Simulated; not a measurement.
# Run report: BCl (charge +1), geometry relaxation

The run: geometry relaxation of BCl, charge +1, multiplicity 2. Method and program: wB97X-V/def2-SVP, UKS.

Figures and captions count atoms from 1; the log counts them from 0 in places.

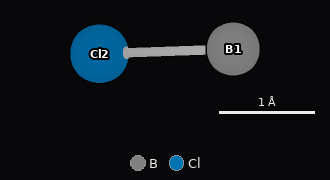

**Figure 1.** The input geometry (ball-and-stick view, seen at a tilt; atoms are numbered from 1 in the order of the input). Bond lengths as drawn: B–Cl 1.61 Å.

The input:
```yaml
crystal:
  periodic: [false, false, false]
  atoms:
    - {symbol: B, position_ang: [0.000010, 0.000020, 0.000000]}
    - {symbol: Cl, position_ang: [1.267910, -0.785700, 0.605290]}
basis:
  gaussian:
    orbitals: def2-SVP
total_charge: 1
magnetization:
  spin_polarized: true
  initial_magnetization: 1
hamiltonian:
  xc: {name: wB97X-V}
relax: {}
```

Hardware: 1 thread of Intel Xeon (Granite Rapids), 64 GiB of memory available, shared host.

Command:
```bash
dft run run.yaml --threads 1 --pin off --max-ram 3480MiB --events-out events.jsonl --progress --plain --runs-dir runs
```

The program's output:
```
The last accepted step is kept in runs//last_step.txt (removed where the run ends without a failure and the disk answers)
Functional definition: wB97X-V
  name "wB97X-V"
  parameter omega = 0.3/bohr
  parameter cx = 0.167
  parameter cx1 = 0.603
  parameter cx2 = 1.194
  parameter css0 = 0.556
  parameter css1 = -0.257
  parameter cos0 = 1.219
  parameter cos1 = -1.850
  parameter b = 6.0
  parameter c = 0.01
  exchange = spin_sum(e_x_unif_sr(omega)*poly(b97_u_x, 1 - cx, cx1, cx2)) + cx*exact_x_sr(omega) + exact_x_lr(omega)
  correlation = spin_sum(e_c_pw_same_spin*poly(b97_u_same, css0, css1))
      + integral(e_c_pw_opposite_spin*poly(b97_u_opposite, cos0, cos1)) + vv10(b, c)
334 factors; integrals over basis functions are off by at most 1.2e-4 eV
97 factors; integrals over basis functions are off by at most 2.2e-6 eV
mean field evaluation 1: about -13178.0444 eV, gradient 2.0e1 eV
mean field evaluation 2: about -13178.6936 eV, gradient 1.9e1 eV
mean field evaluation 4: about -13180.5726 eV, gradient 7.1e-1 eV
mean field evaluation 8: about -13180.6053 eV, gradient 2.8e-2 eV
mean field evaluation 16: about -13180.6054 eV, gradient 4.9e-5 eV
mean field -13180.60536580 eV, -484.3783130580 hartree, gradient 4.9e-5 eV, S^2 0.754334; 0 other end points of the search recorded, 0 dependent functions left out
the calculation of the forces begins
reference -13180.60536576 eV, -484.3783130565 hartree; 11, 10 occupied and 21, 22 virtual orbitals, 334 factors
relax step   1: F+E_penalty+E_count = -13180.60536580 eV  Δ(F+E_penalty+E_count) = +0.000e0 eV  max|allowed force component| = 1.882e-1 eV/Å  Δτ_max = 0.0000 Å  (28 SCF iters, accepted)
these checks for a lower state are left out or cut short: starts, cluster_reference, orbital_swaps, neighbouring_geometries, increment
334 factors; integrals over basis functions are off by at most 1.2e-4 eV
97 factors; integrals over basis functions are off by at most 2.2e-6 eV
mean field -13180.60588259 eV, -484.3783320497 hartree, gradient 2.3e-5 eV, S^2 0.754327; 0 other end points of the search recorded, 0 dependent functions left out
the calculation of the forces begins
reference -13180.60588255 eV, -484.3783320483 hartree; 11, 10 occupied and 21, 22 virtual orbitals, 334 factors
relax step   2: F+E_penalty+E_count = -13180.60588259 eV  Δ(F+E_penalty+E_count) = -5.168e-4 eV  max|allowed force component| = 9.590e-2 eV/Å  Δτ_max = 0.0014 Å  (28 SCF iters, accepted)
these checks for a lower state are left out or cut short: starts, cluster_reference, orbital_swaps, neighbouring_geometries, increment
334 factors; integrals over basis functions are off by at most 1.2e-4 eV
97 factors; integrals over basis functions are off by at most 2.2e-6 eV
mean field -13180.60606137 eV, -484.3783386195 hartree, gradient 2.4e-5 eV, S^2 0.754319; 0 other end points of the search recorded, 0 dependent functions left out
the calculation of the forces begins
reference -13180.60606133 eV, -484.3783386184 hartree; 11, 10 occupied and 21, 22 virtual orbitals, 334 factors
relax step   3: F+E_penalty+E_count = -13180.60606137 eV  Δ(F+E_penalty+E_count) = -1.788e-4 eV  max|allowed force component| = 1.035e-3 eV/Å  Δτ_max = 0.0015 Å  (28 SCF iters, accepted)
334 factors; integrals over basis functions are off by at most 1.2e-4 eV
97 factors; integrals over basis functions are off by at most 2.2e-6 eV
mean field evaluation 32: about -13180.5843 eV, gradient 1.0e-1 eV
```

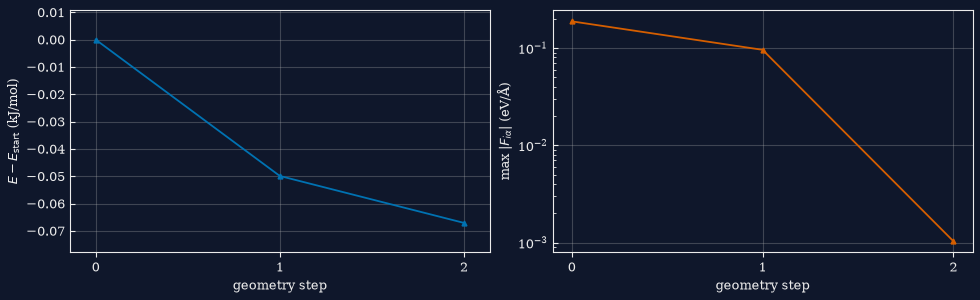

**Figure 2.** Progress of the relaxation, step by step (the first geometry is step 0 here and step 1 in the log). The atoms keep their places after the best rigid fit (all moves are under 0.005 Å). Distances before and after: B1–Cl2 1.610 → 1.604 Å. Over 2 geometry steps the energy falls by 0.07 kJ/mol. Largest force component: 0.19 eV/Å at the start, 0.001 eV/Å at the end. (Atoms are counted from 1 in the order of the input.)

```
mean field -13180.60606137 eV, -484.3783386195 hartree, gradient 2.4e-5 eV, S^2 0.754319; 1 other end points of the search recorded, 0 dependent functions left out
the calculation of the forces begins
reference -13180.60606133 eV, -484.3783386184 hartree; 11, 10 occupied and 21, 22 virtual orbitals, 334 factors
Total energy: -13180.60606133 eV, -484.3783386184 hartree
Atom 0 at     0.002304    -0.001401     0.001095 Å, force    -0.001035     0.000641    -0.000494 eV/Å
Atom 1 at     1.265616    -0.784279     0.604195 Å, force     0.001035    -0.000641     0.000494 eV/Å
Dipole moment:    -0.514058     0.318563    -0.245409 e Å
```

Trajectory as extended XYZ (Å, eV, eV/Å), 3 frames, from step=1 to step=3:
```
2
Properties=species:S:1:pos:R:3:forces:R:3 step=1 energy=-13180.60537
B     0.0000    0.0000    0.0000    0.1882  -0.1166   0.0898
Cl    1.2679   -0.7857    0.6053   -0.1882   0.1166  -0.0898
2
Properties=species:S:1:pos:R:3:forces:R:3 step=2 energy=-13180.60588
B     0.0011   -0.0007    0.0005    0.0959  -0.0594   0.0458
Cl    1.2668   -0.7850    0.6048   -0.0959   0.0594  -0.0458
2
Properties=species:S:1:pos:R:3:forces:R:3 step=3 energy=-13180.60606
B     0.0023   -0.0014    0.0011   -0.0010   0.0006  -0.0005
Cl    1.2656   -0.7843    0.6042    0.0010  -0.0006   0.0005
```

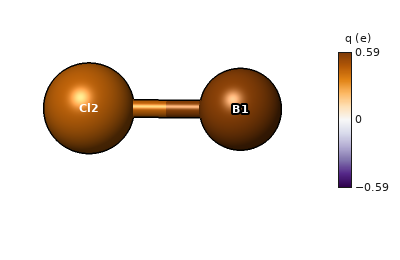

**Figure 3.** Mulliken charges, as the colour of each atom (ball-and-stick view, seen on its broad side; atoms are numbered from 1 in the order of the input). By element: B +0.56 and Cl +0.44 e.

Summary:

| quantity | value |
| --- | --- |
| outcome | converged |
| total energy | −484.378339 hartree |
| basis functions | 32 |
| largest force | 0.001 eV/Å |
| ⟨S²⟩ | 0.754 |
| SCF solution under orbital rotations | stable |
| wall time | 4.5 s |
| peak memory | 0.14 GiB |
